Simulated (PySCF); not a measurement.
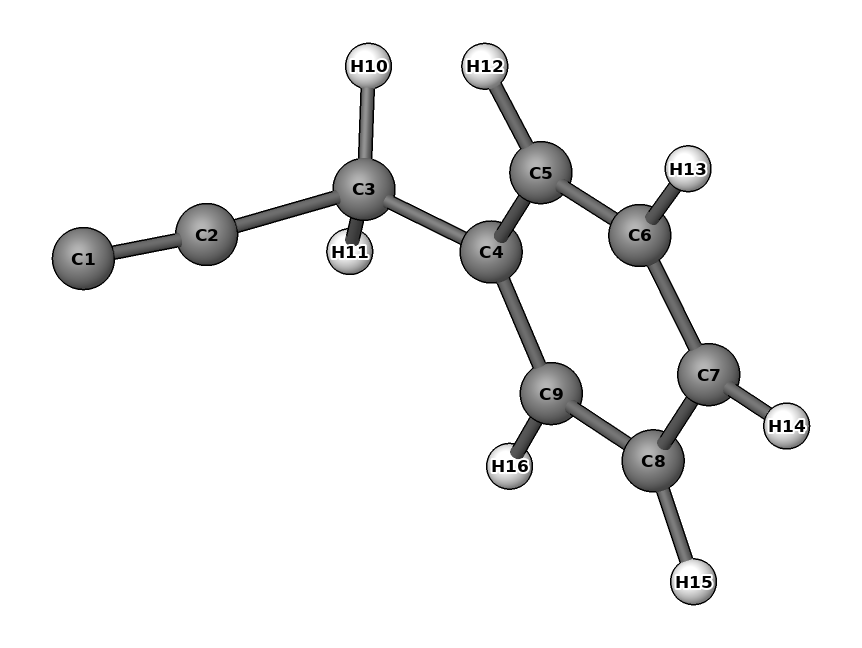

The questions are on isotropic NMR shieldings of the H atoms. Charge −1, singlet. Geometry: a frame of a GFN2-xTB molecular-dynamics simulation, not a minimum. Method: GIAO PBE0/pcSseg-1 NMR shielding, non-relativistic, gas phase (PySCF 2.14.0).

Give the isotropic NMR shieldings of the H atoms atom by atom.

```tsv
atom	σ (ppm)
H10	27.70
H11	27.16
H12	24.02
H13	24.58
H14	25.01
H15	23.53
H16	23.80
```

Timing: the PBE0/pcSseg-1 NMR shielding run behind this (16 atoms in its input) took 55 s on one thread (processor not recorded).
